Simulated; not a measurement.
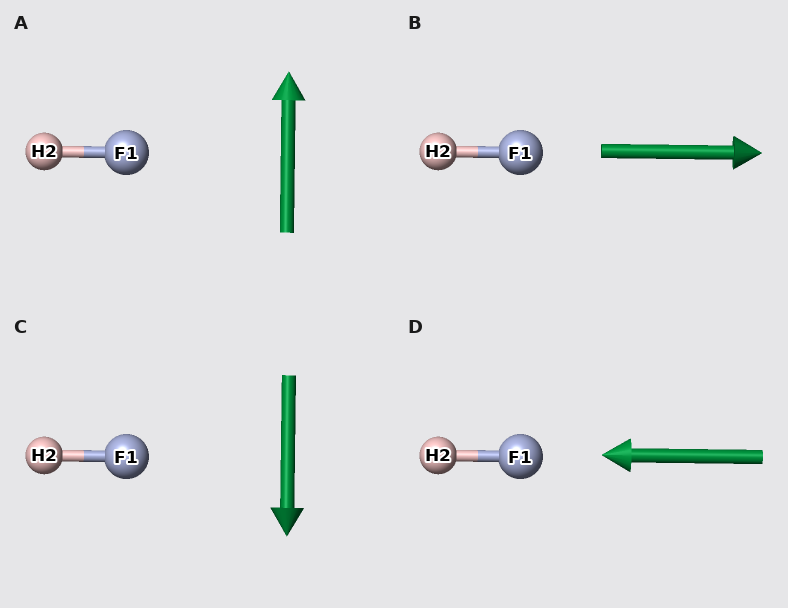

The same molecule four times, each with an arrow. The computed structure is the end point of a PBE0-D4/def2-TZVP optimisation. Method: RKS PBE0-D4/def2-TZVP.

Which arrow points along the dipole moment, from the negative to the positive end?

D. The dipole moment is 1.93 D; it points from the side of F1 to the side of H2 (the outermost atoms at the two ends).

Time and hardware: the PBE0-D4/def2-TZVP vibrational analysis behind this (2 atoms in its input) took 0.6 s on 8 threads of Arm Neoverse V2. The host was shared with other jobs. The program was a development build.
